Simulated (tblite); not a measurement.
**C4H8Si: geometry relaxation (part 1 of 2)**

- system: C4H8Si, SMILES [SiH3]CC1C=C1
- method: GFN2-xTB geometry optimisation, gas phase (tblite 0.8.0)

It belongs to a series of runs on one base structure; here: CH2 inserted into a Si-C bond.

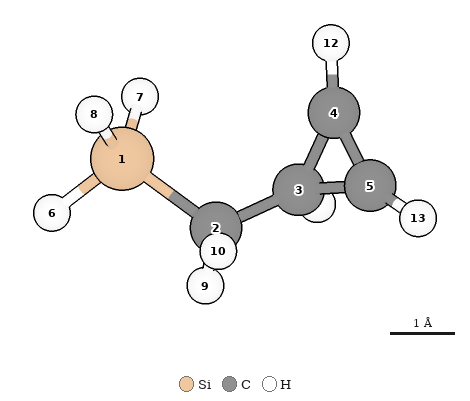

Figure 1. The starting structure (ball-and-stick view, seen at a tilt; atoms are numbered from 1 in the order of the input).

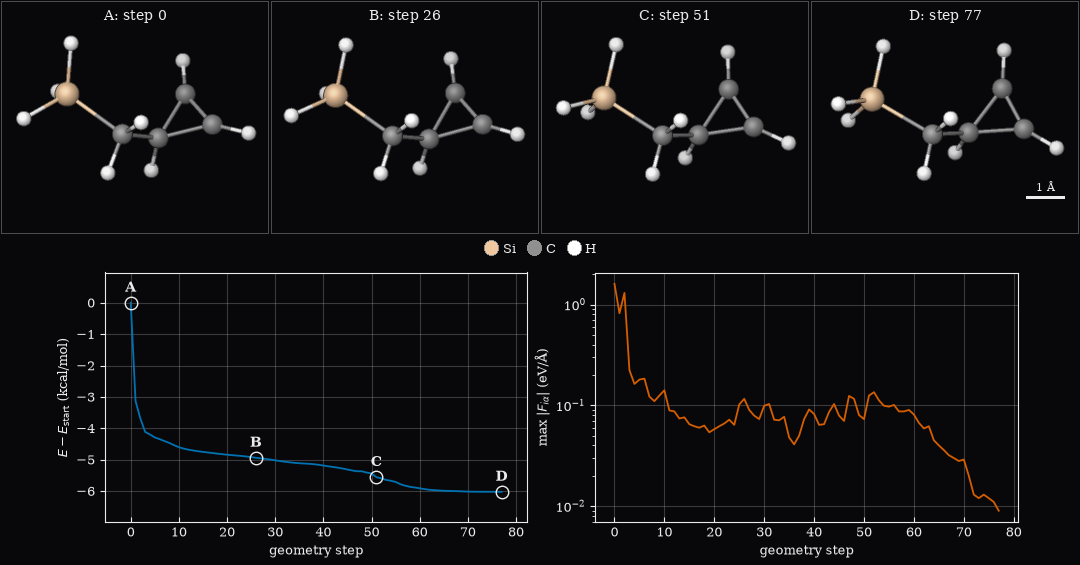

Figure 2. Frames of the relaxation (ball-and-stick view, seen at a tilt) above the curves, on which the letters mark them (steps are counted from 0).

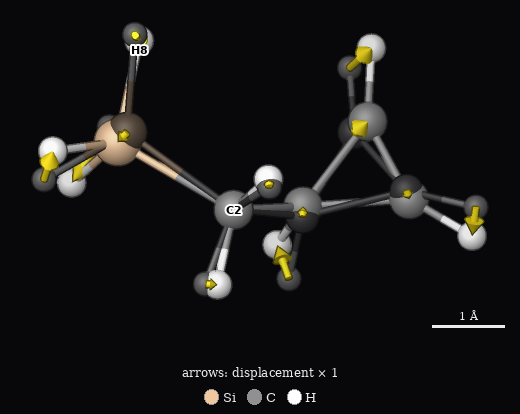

Figure 3. Start (faint) and end (solid) with the displacements as yellow arrows, at true length (ball-and-stick view, seen at a tilt). The two geometries are laid on each other by the best rigid fit. The largest move after the best rigid fit is that of H7, 0.95 Å. Largest moves by element: H 0.95 Å, C 0.37 Å, Si 0.21 Å. Among the contacts that change: Si1–C2 1.853 → 1.902 Å, C4–H12 1.101 → 1.062 Å, C2–H9 1.128 → 1.093 Å, C4–C5 1.334 → 1.301 Å. Among the angles that change: C2–Si1–H8 114.6° → 109.5°, C3–C5–H13 149.3° → 145.6°, Si1–C2–H9 106.7° → 109.8°. Over 77 geometry steps the energy falls by 6.02 kcal/mol. The largest force component goes from 1.6 to 0.009 eV/Å. (Atoms are counted from 1 in the order of the input.)

These pictures come from the run below.

Input file:
```
{"job": {"kind": "relax", "xc": "GFN2-xTB", "basis": "xTB"}, "charge": 0, "multiplicity": 1}
Si     1.857300     0.116400     0.316400
C      0.385900    -0.066600    -0.795500
C     -0.864300    -0.537100    -0.126000
C     -1.531100     0.231100     0.949600
C     -2.118300     0.292100    -0.247200
H      3.038200    -0.341400    -0.438100
H      1.694500    -0.757700     1.476800
H      2.113100     1.491000     0.773100
H      0.659800    -0.838000    -1.571500
H      0.221000     0.866600    -1.351700
H     -1.006400    -1.644600    -0.151700
H     -1.518700     0.502900     2.016700
H     -2.935400     0.685800    -0.868500
```

The first line tells a small driver script what to run in tblite; the rest is the geometry in Å.

Launch command:
```bash
OMP_NUM_THREADS=1 python <driver script> task.json out
```

What the program printed:
```
step      E/eV     max force
  0    -387.83297    1.720
  1    -387.96882    1.000
  2    -387.99291    1.343
  3    -388.01149    0.228
  4    -388.01503    0.166
  5    -388.01905    0.194
  6    -388.02143    0.194
  7    -388.02408    0.134
  8    -388.02662    0.130
  9    -388.02976    0.143
 10    -388.03252    0.161
 11    -388.03452    0.100
 12    -388.03596    0.091
 13    -388.03714    0.078
 14    -388.03815    0.091
 15    -388.03904    0.079
 16    -388.03985    0.070
 17    -388.04064    0.072
 18    -388.04144    0.074
 19    -388.04220    0.079
 20    -388.04292    0.075
 21    -388.04354    0.086
 22    -388.04409    0.073
 23    -388.04468    0.080
 24    -388.04540    0.077
 25    -388.04628    0.117
 26    -388.04718    0.136
 27    -388.04795    0.106
 28    -388.04870    0.100
 29    -388.04961    0.092
 30    -388.05068    0.117
 31    -388.05173    0.127
 32    -388.05263    0.089
 33    -388.05342    0.083
 34    -388.05414    0.086
 35    -388.05472    0.057
 36    -388.05511    0.047
 37    -388.05548    0.056
 38    -388.05602    0.076
 39    -388.05685    0.098
 40    -388.05788    0.092
 41    -388.05891    0.090
 42    -388.05985    0.077
 43    -388.06082    0.090
 44    -388.06201    0.105
 45    -388.06338    0.084
 46    -388.06472    0.080
 47    -388.06580    0.127
 48    -388.06580    0.150
 49    -388.06763    0.085
 50    -388.06879    0.079
 51    -388.07391    0.133
 52    -388.07556    0.138
 53    -388.07770    0.137
 54    -388.07892    0.132
 55    -388.08049    0.128
 56    -388.08370    0.126
 57    -388.08577    0.119
 58    -388.08731    0.091
 59    -388.08824    0.093
 60    -388.08930    0.085
 61    -388.09045    0.092
 62    -388.09135    0.065
 63    -388.09190    0.073
 64    -388.09231    0.056
 65    -388.09270    0.045
 66    -388.09296    0.037
 67    -388.09314    0.036
 68    -388.09334    0.035
 69    -388.09359    0.036
 70    -388.09387    0.035
 71    -388.09403    0.022
 72    -388.09408    0.015
 73    -388.09411    0.012
 74    -388.09413    0.013
 75    -388.09416    0.015
 76    -388.09419    0.013
 77    -388.09421    0.010
```

Trajectory as extended XYZ (Å, eV, eV/Å), 37 of the 78 frames kept, from step=0 to step=77:
```
13
Properties=species:S:1:pos:R:3:forces:R:3 step=0 energy=-387.83297
Si    1.8573    0.1164    0.3164    1.1640   0.0300   0.6630
C     0.3859   -0.0666   -0.7955    0.1710  -0.5980  -1.6040
C    -0.8643   -0.5371   -0.1260   -0.9430  -0.8330  -0.4670
C    -1.5311    0.2311    0.9496   -1.1430   0.6250  -0.4320
C    -2.1183    0.2921   -0.2472    0.0620   0.3130   1.5560
H     3.0382   -0.3414   -0.4381   -0.0300   0.0940   0.0970
H     1.6945   -0.7577    1.4768    0.0050  -0.0010   0.0740
H     2.1131    1.4910    0.7731   -0.1290  -0.0930  -0.0450
H     0.6598   -0.8380   -1.5715   -0.2800   0.6890   0.4880
H     0.2210    0.8666   -1.3517   -0.1320  -0.1840   0.1400
H    -1.0064   -1.6446   -0.1517    0.2910   0.6720   0.1190
H    -1.5187    0.5029    2.0167    0.0140  -0.2460  -1.2150
H    -2.9354    0.6858   -0.8685    0.9490  -0.4680   0.6260
13
Properties=species:S:1:pos:R:3:forces:R:3 step=2 energy=-387.99291
Si    1.8867    0.1156    0.3320   -0.0390  -0.1140  -0.0510
C     0.3891   -0.0812   -0.8283   -0.0990   0.1560   0.4940
C    -0.8881   -0.5520   -0.1424   -0.3660   0.6920  -0.0640
C    -1.5530    0.2464    0.9556   -0.1580  -0.2820  -1.3040
C    -2.1304    0.3031   -0.2230    0.6000  -0.3080   0.9450
H     3.0399   -0.3388   -0.4356    0.2200   0.0090  -0.0050
H     1.6948   -0.7585    1.4807    0.0210  -0.0530   0.1540
H     2.1091    1.4896    0.7722   -0.0680   0.0650   0.0200
H     0.6530   -0.8228   -1.5646    0.0310  -0.1920  -0.4250
H     0.2161    0.8619   -1.3490   -0.0950  -0.0410  -0.0270
H    -0.9991   -1.6296   -0.1476   -0.0130  -0.1230   0.0870
H    -1.5186    0.4962    1.9790    0.0250   0.1480   0.2410
H    -2.9037    0.6705   -0.8469   -0.0610   0.0430  -0.0640
13
Properties=species:S:1:pos:R:3:forces:R:3 step=4 energy=-388.01503
Si    1.8879    0.1125    0.3321    0.0080  -0.0760   0.0090
C     0.3873   -0.0795   -0.8206    0.0070  -0.0360  -0.0070
C    -0.8943   -0.5428   -0.1478    0.0060  -0.0130  -0.1020
C    -1.5523    0.2429    0.9466    0.1040  -0.0440   0.0870
C    -2.1296    0.3002   -0.2152   -0.1170  -0.0310  -0.0490
H     3.0461   -0.3382   -0.4354    0.1630   0.0210   0.0200
H     1.6955   -0.7599    1.4852    0.0320  -0.0280   0.1120
H     2.1068    1.4910    0.7726   -0.0710   0.0030   0.0030
H     0.6524   -0.8247   -1.5734   -0.0650   0.0700  -0.1020
H     0.2133    0.8604   -1.3493   -0.0520  -0.0310   0.0110
H    -0.9988   -1.6291   -0.1449   -0.0050   0.0780   0.0560
H    -1.5181    0.4985    1.9771    0.0250   0.0670  -0.0240
H    -2.9006    0.6693   -0.8448   -0.0350   0.0220  -0.0150
13
Properties=species:S:1:pos:R:3:forces:R:3 step=6 energy=-388.02143
Si    1.8907    0.1051    0.3336    0.0430  -0.0400   0.0110
C     0.3871   -0.0814   -0.8196    0.0380  -0.0500  -0.1840
C    -0.8978   -0.5400   -0.1576    0.0500  -0.0780   0.0830
C    -1.5464    0.2388    0.9459   -0.0530   0.0550  -0.0370
C    -2.1366    0.2965   -0.2118    0.0060  -0.0010   0.0290
H     3.0613   -0.3360   -0.4331    0.0450   0.0420   0.0800
H     1.6985   -0.7626    1.4959    0.0420   0.0110   0.0300
H     2.0997    1.4911    0.7729   -0.0760  -0.0820  -0.0200
H     0.6469   -0.8199   -1.5855   -0.0560   0.0920  -0.0060
H     0.2080    0.8572   -1.3482    0.0000   0.0290   0.0290
H    -0.9989   -1.6231   -0.1394   -0.0110  -0.0440   0.0020
H    -1.5155    0.5046    1.9736    0.0500   0.0410  -0.0040
H    -2.9014    0.6702   -0.8445   -0.0780   0.0260  -0.0120
13
Properties=species:S:1:pos:R:3:forces:R:3 step=9 energy=-388.02976
Si    1.8969    0.0870    0.3341   -0.0730  -0.0180  -0.0600
C     0.3892   -0.0864   -0.8326   -0.0570   0.0400   0.1250
C    -0.8963   -0.5430   -0.1590   -0.0360   0.0270   0.0510
C    -1.5433    0.2417    0.9420   -0.0310   0.0710  -0.0280
C    -2.1457    0.2906   -0.2098    0.0880   0.0110  -0.0760
H     3.0908   -0.3261   -0.4159   -0.0270   0.0170   0.0850
H     1.7101   -0.7644    1.5145    0.0340   0.0230  -0.0740
H     2.0765    1.4780    0.7700   -0.0580  -0.0620  -0.0120
H     0.6324   -0.8059   -1.6123    0.0130  -0.0690  -0.0900
H     0.2011    0.8597   -1.3424    0.0480   0.0790   0.0380
H    -1.0006   -1.6246   -0.1310    0.0160  -0.0740  -0.0120
H    -1.5032    0.5204    1.9671    0.0440   0.0180  -0.0340
H    -2.9123    0.6734   -0.8428    0.0390  -0.0630   0.0870
13
Properties=species:S:1:pos:R:3:forces:R:3 step=11 energy=-388.03452
Si    1.8956    0.0750    0.3303   -0.0890   0.0040  -0.0450
C     0.3874   -0.0884   -0.8374   -0.0590  -0.0040   0.0780
C    -0.8956   -0.5465   -0.1539   -0.0350   0.0170  -0.0770
C    -1.5445    0.2500    0.9382    0.0730  -0.0040   0.0090
C    -2.1443    0.2884   -0.2144    0.0500   0.0140  -0.0450
H     3.1060   -0.3185   -0.3980   -0.0160  -0.0170   0.0320
H     1.7200   -0.7635    1.5197    0.0070  -0.0200  -0.0720
H     2.0575    1.4641    0.7671   -0.0430   0.0180   0.0080
H     0.6234   -0.7997   -1.6319   -0.0160  -0.0090   0.0100
H     0.2012    0.8674   -1.3351    0.0440   0.0030   0.0770
H    -1.0006   -1.6312   -0.1273    0.0280   0.0340   0.0170
H    -1.4919    0.5318    1.9615    0.0170   0.0350  -0.0260
H    -2.9186    0.6716   -0.8366    0.0370  -0.0690   0.0340
13
Properties=species:S:1:pos:R:3:forces:R:3 step=13 energy=-388.03714
Si    1.8897    0.0703    0.3258    0.0000   0.0250   0.0170
C     0.3833   -0.0900   -0.8368    0.0170  -0.0300  -0.0640
C    -0.8971   -0.5479   -0.1550    0.0180  -0.0210  -0.0520
C    -1.5415    0.2544    0.9357    0.0740  -0.0260  -0.0020
C    -2.1392    0.2888   -0.2182   -0.0130   0.0210   0.0440
H     3.1105   -0.3161   -0.3872   -0.0210  -0.0220  -0.0010
H     1.7250   -0.7644    1.5163   -0.0160  -0.0560  -0.0350
H     2.0456    1.4583    0.7661   -0.0420   0.0390   0.0090
H     0.6181   -0.7969   -1.6389   -0.0330   0.0370   0.0590
H     0.2046    0.8717   -1.3262    0.0110  -0.0160   0.0620
H    -0.9988   -1.6329   -0.1249    0.0110   0.0360   0.0200
H    -1.4852    0.5392    1.9573    0.0160   0.0430  -0.0110
H    -2.9195    0.6660   -0.8317   -0.0220  -0.0300  -0.0450
13
Properties=species:S:1:pos:R:3:forces:R:3 step=15 energy=-388.03904
Si    1.8855    0.0678    0.3236    0.0560   0.0230   0.0500
C     0.3812   -0.0925   -0.8383    0.0560   0.0040  -0.0430
C    -0.8977   -0.5490   -0.1600    0.0320  -0.0070   0.0390
C    -1.5336    0.2558    0.9333    0.0080   0.0110  -0.0110
C    -2.1369    0.2900   -0.2181   -0.0310   0.0030   0.0480
H     3.1138   -0.3156   -0.3787   -0.0340  -0.0130  -0.0170
H     1.7279   -0.7695    1.5121   -0.0300  -0.0650  -0.0150
H     2.0327    1.4567    0.7660   -0.0400   0.0290   0.0060
H     0.6119   -0.7933   -1.6431    0.0000  -0.0040  -0.0100
H     0.2074    0.8744   -1.3154   -0.0140   0.0220   0.0030
H    -0.9967   -1.6321   -0.1212   -0.0060  -0.0230   0.0020
H    -1.4784    0.5485    1.9526    0.0330   0.0310  -0.0060
H    -2.9213    0.6594   -0.8306   -0.0290  -0.0120  -0.0450
13
Properties=species:S:1:pos:R:3:forces:R:3 step=17 energy=-388.04064
Si    1.8854    0.0660    0.3251    0.0150  -0.0010   0.0280
C     0.3829   -0.0942   -0.8418    0.0140   0.0340   0.0490
C    -0.8961   -0.5501   -0.1620    0.0090   0.0240   0.0600
C    -1.5256    0.2581    0.9310   -0.0440   0.0440   0.0020
C    -2.1377    0.2906   -0.2157    0.0000  -0.0370  -0.0220
H     3.1161   -0.3156   -0.3717   -0.0170  -0.0050  -0.0300
H     1.7287   -0.7790    1.5082   -0.0340  -0.0530  -0.0070
H     2.0171    1.4569    0.7663   -0.0260   0.0180   0.0130
H     0.6059   -0.7902   -1.6497    0.0370  -0.0250  -0.0570
H     0.2085    0.8783   -1.3056   -0.0130   0.0250  -0.0410
H    -0.9953   -1.6328   -0.1174   -0.0020  -0.0230  -0.0070
H    -1.4692    0.5600    1.9476    0.0440   0.0210   0.0020
H    -2.9248    0.6524   -0.8322    0.0160  -0.0210   0.0100
13
Properties=species:S:1:pos:R:3:forces:R:3 step=19 energy=-388.04220
Si    1.8862    0.0656    0.3288   -0.0440  -0.0230  -0.0110
C     0.3857   -0.0938   -0.8432   -0.0380   0.0160   0.0440
C    -0.8932   -0.5504   -0.1593   -0.0050   0.0180   0.0070
C    -1.5214    0.2636    0.9295   -0.0370   0.0280   0.0150
C    -2.1379    0.2889   -0.2148    0.0280  -0.0500  -0.0540
H     3.1149   -0.3167   -0.3685    0.0120   0.0080  -0.0330
H     1.7259   -0.7924    1.5025   -0.0270  -0.0290   0.0000
H     2.0014    1.4593    0.7680   -0.0070  -0.0070   0.0250
H     0.6035   -0.7883   -1.6567    0.0380   0.0320   0.0000
H     0.2091    0.8834   -1.2992   -0.0030  -0.0220  -0.0450
H    -0.9940   -1.6346   -0.1146    0.0170   0.0310   0.0110
H    -1.4576    0.5720    1.9436    0.0320   0.0220   0.0070
H    -2.9271    0.6441   -0.8338    0.0350  -0.0230   0.0350
13
Properties=species:S:1:pos:R:3:forces:R:3 step=21 energy=-388.04354
Si    1.8844    0.0653    0.3317   -0.0310  -0.0240  -0.0210
C     0.3863   -0.0922   -0.8420   -0.0220  -0.0020  -0.0260
C    -0.8906   -0.5496   -0.1557    0.0030  -0.0080  -0.0280
C    -1.5210    0.2697    0.9290    0.0100  -0.0130   0.0050
C    -2.1358    0.2846   -0.2166    0.0070  -0.0060   0.0020
H     3.1118   -0.3177   -0.3699    0.0030   0.0280  -0.0130
H     1.7204   -0.8058    1.4964   -0.0170  -0.0020  -0.0030
H     1.9898    1.4615    0.7715    0.0060  -0.0510   0.0290
H     0.6054   -0.7851   -1.6596    0.0160   0.0620   0.0580
H     0.2096    0.8857   -1.2979   -0.0070  -0.0370  -0.0300
H    -0.9915   -1.6340   -0.1121    0.0310   0.0360   0.0350
H    -1.4467    0.5823    1.9413    0.0030   0.0270  -0.0070
H    -2.9264    0.6357   -0.8338   -0.0010  -0.0080  -0.0010
13
Properties=species:S:1:pos:R:3:forces:R:3 step=24 energy=-388.04540
Si    1.8787    0.0588    0.3324    0.0270   0.0010   0.0050
C     0.3843   -0.0894   -0.8429    0.0280   0.0230  -0.0170
C    -0.8877   -0.5484   -0.1551    0.0010   0.0010   0.0110
C    -1.5175    0.2762    0.9276    0.0370  -0.0100  -0.0150
C    -2.1338    0.2783   -0.2175   -0.0370   0.0430   0.0490
H     3.1115   -0.3127   -0.3705   -0.0310   0.0360   0.0090
H     1.7121   -0.8240    1.4895   -0.0080   0.0130  -0.0230
H     1.9718    1.4538    0.7807    0.0200  -0.0640   0.0370
H     0.6088   -0.7731   -1.6617    0.0100  -0.0550  -0.0180
H     0.2079    0.8857   -1.3001   -0.0210   0.0430  -0.0200
H    -0.9832   -1.6304   -0.1016    0.0290  -0.0470   0.0330
H    -1.4302    0.6028    1.9349   -0.0220   0.0150  -0.0250
H    -2.9271    0.6228   -0.8333   -0.0340   0.0020  -0.0250
13
Properties=species:S:1:pos:R:3:forces:R:3 step=26 energy=-388.04718
Si    1.8742    0.0504    0.3327    0.0070   0.0120   0.0060
C     0.3839   -0.0850   -0.8470    0.0060   0.0140   0.0060
C    -0.8844   -0.5478   -0.1546   -0.0100   0.0160   0.0150
C    -1.5095    0.2826    0.9251    0.0090   0.0360  -0.0150
C    -2.1352    0.2751   -0.2149   -0.0150   0.0000  -0.0020
H     3.1104   -0.3032   -0.3689   -0.0030   0.0190  -0.0040
H     1.7033   -0.8423    1.4806   -0.0020  -0.0020  -0.0200
H     1.9529    1.4384    0.7943    0.0370  -0.0020   0.0640
H     0.6122   -0.7636   -1.6662   -0.0030  -0.1160  -0.0700
H     0.2040    0.8894   -1.3033   -0.0110   0.0610   0.0000
H    -0.9712   -1.6298   -0.0863    0.0210  -0.0360   0.0100
H    -1.4136    0.6275    1.9252   -0.0240   0.0040  -0.0060
H    -2.9315    0.6089   -0.8344   -0.0120  -0.0050   0.0150
13
Properties=species:S:1:pos:R:3:forces:R:3 step=28 energy=-388.04870
Si    1.8705    0.0461    0.3334   -0.0250   0.0160  -0.0120
C     0.3841   -0.0810   -0.8515   -0.0210  -0.0320  -0.0310
C    -0.8816   -0.5470   -0.1529    0.0040   0.0090  -0.0130
C    -1.5027    0.2903    0.9224   -0.0170   0.0480  -0.0150
C    -2.1367    0.2729   -0.2128    0.0210  -0.0490  -0.0390
H     3.1067   -0.2946   -0.3698    0.0370   0.0050  -0.0170
H     1.6946   -0.8577    1.4703    0.0040  -0.0210  -0.0040
H     1.9422    1.4264    0.8110    0.0420   0.0440   0.0790
H     0.6157   -0.7634   -1.6704   -0.0410  -0.0410  -0.0190
H     0.2007    0.8955   -1.3067    0.0100  -0.0130   0.0190
H    -0.9595   -1.6310   -0.0734    0.0080   0.0350  -0.0030
H    -1.4028    0.6470    1.9175   -0.0200   0.0050   0.0170
H    -2.9356    0.5970   -0.8349   -0.0010  -0.0060   0.0390
13
Properties=species:S:1:pos:R:3:forces:R:3 step=30 energy=-388.05068
Si    1.8647    0.0440    0.3333   -0.0020   0.0250  -0.0160
C     0.3831   -0.0782   -0.8591   -0.0010  -0.0570  -0.0410
C    -0.8781   -0.5448   -0.1516    0.0280  -0.0050  -0.0150
C    -1.4963    0.3030    0.9182   -0.0210   0.0170  -0.0180
C    -2.1372    0.2669   -0.2129    0.0260  -0.0420  -0.0210
H     3.1028   -0.2837   -0.3742    0.0300   0.0090  -0.0030
H     1.6835   -0.8767    1.4565    0.0140  -0.0190  -0.0120
H     1.9374    1.4156    0.8392    0.0270   0.0200   0.0540
H     0.6176   -0.7691   -1.6749   -0.0800   0.0740   0.0430
H     0.1974    0.9014   -1.3109    0.0290  -0.0990   0.0090
H    -0.9443   -1.6297   -0.0585   -0.0130   0.0770  -0.0040
H    -1.3943    0.6686    1.9100   -0.0180   0.0060   0.0030
H    -2.9404    0.5830   -0.8327   -0.0190  -0.0050   0.0210
13
Properties=species:S:1:pos:R:3:forces:R:3 step=32 energy=-388.05263
Si    1.8597    0.0423    0.3317    0.0500   0.0220   0.0080
C     0.3820   -0.0788   -0.8671    0.0400  -0.0120   0.0370
C    -0.8738   -0.5419   -0.1517    0.0210   0.0050   0.0280
C    -1.4913    0.3161    0.9126   -0.0070  -0.0170  -0.0100
C    -2.1372    0.2586   -0.2147   -0.0080   0.0200   0.0090
H     3.1036   -0.2715   -0.3771   -0.0100   0.0190   0.0200
H     1.6754   -0.8946    1.4439    0.0240  -0.0010  -0.0440
H     1.9346    1.4052    0.8700    0.0030  -0.0330   0.0060
H     0.6128   -0.7713   -1.6807   -0.0610   0.0640   0.0120
H     0.1956    0.9012   -1.3146    0.0300  -0.0720  -0.0280
H    -0.9309   -1.6243   -0.0441   -0.0280   0.0190   0.0020
H    -1.3881    0.6896    1.9022   -0.0190   0.0010  -0.0290
H    -2.9466    0.5698   -0.8280   -0.0340  -0.0150  -0.0110
```

Time and hardware: the GFN2-xTB geometry optimisation behind this (13 atoms in its input) took 0.29 s on one thread of Arm Neoverse V2, with a peak memory of 0.18 GiB. The host was shared with other jobs, which can slow a run.
